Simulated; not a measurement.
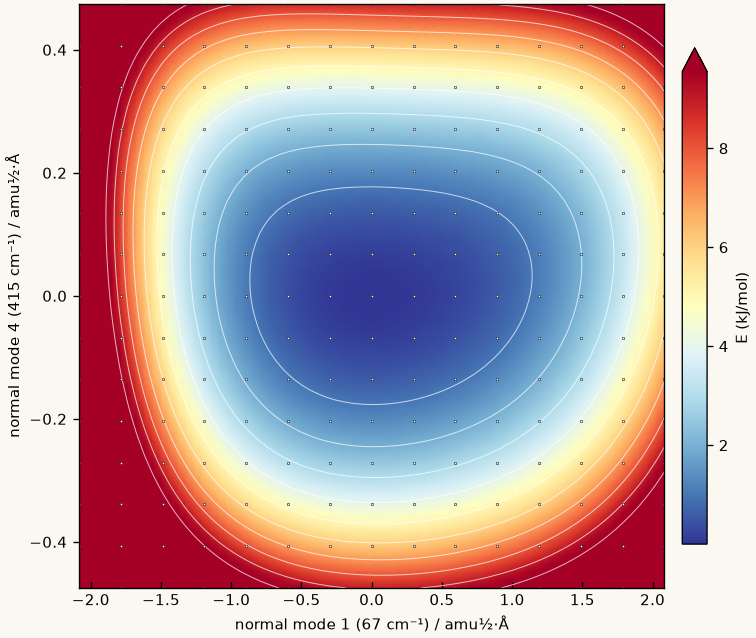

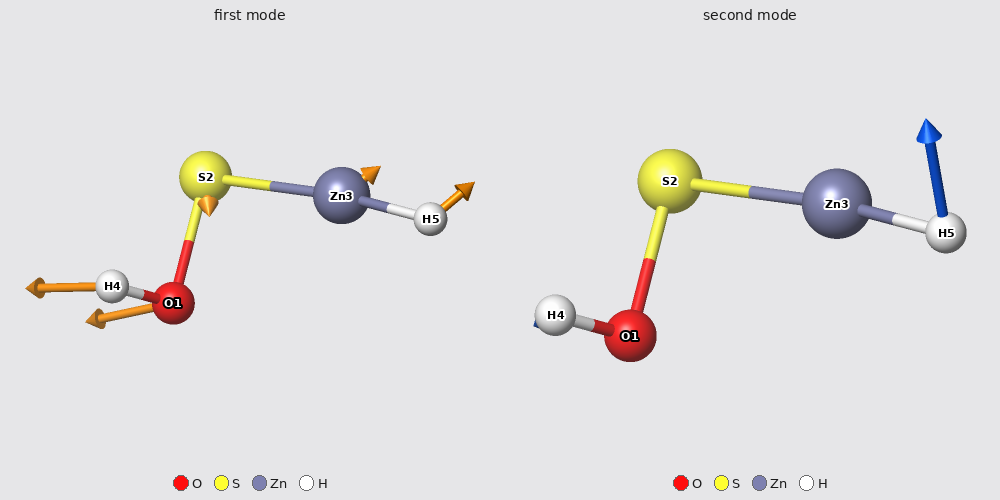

Energy landscape of H₂OSZn, SMILES O[S][ZnH]. First axis: normal mode 1 (67 cm⁻¹). Second axis: normal mode 4 (415 cm⁻¹). Nothing is relaxed (straight displacements along the two mass-weighted modes). The scan uses a 15 × 15 grid. All energies are given in kJ/mol relative to the lowest grid point. Method: RKS PBE-D4/def2-SVP.

Drawn: a smooth colour map with a few white contour lines, dots at the grid points, one colour for all values above the top of the scale. Between grid points the surface is interpolated. The second picture is the structure at the lowest point

Where are the wells?

Answer. The lowest grid point is at normal mode 1 (67 cm⁻¹) = 0.000 amu½·Å, normal mode 4 (415 cm⁻¹) = 0.000 amu½·Å. It is the only kind of minimum in the scanned range. The highest grid point, normal mode 1 (67 cm⁻¹) = −2.084 amu½·Å, normal mode 4 (415 cm⁻¹) = −0.475 amu½·Å, lies 28.3 kJ/mol above the lowest.

Each point was launched as `dft run input.yaml --threads 1 --pin off --max-ram 2560MiB --backend cpu --events-out ev --progress --plain --runs-dir out`. The whole map (225 points run) took 11 min on 1 thread of Arm Neoverse V2, with other jobs on the host.
